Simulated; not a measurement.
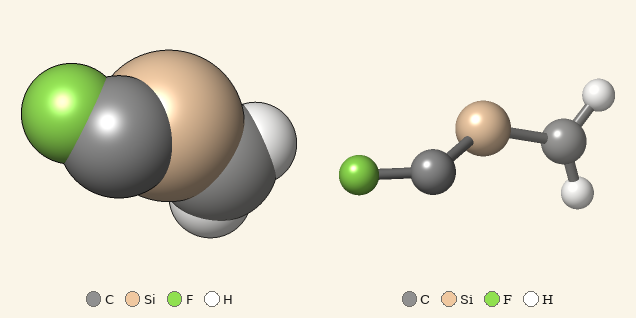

The same structure drawn twice, from different directions.

Charge −1, singlet. The computed structure is the end point of a PBE0-D4/def2-TZVPD optimisation. No frequency run is at hand to confirm it as a minimum.

Describe the molecule.

It has 6 atoms: 2 carbon, 2 hydrogen, 1 fluorine and 1 silicon (C2H2FSi(-)). This geometry has C1 symmetry. Coordination: 1 C trigonal planar; 1 Si bent; 1 C bent.

The PBE0-D4/def2-TZVPD run behind this (6 atoms in its input) took 67 s on 2 threads of Intel Xeon Platinum 8259CL. The host was shared, and the program was a development build.
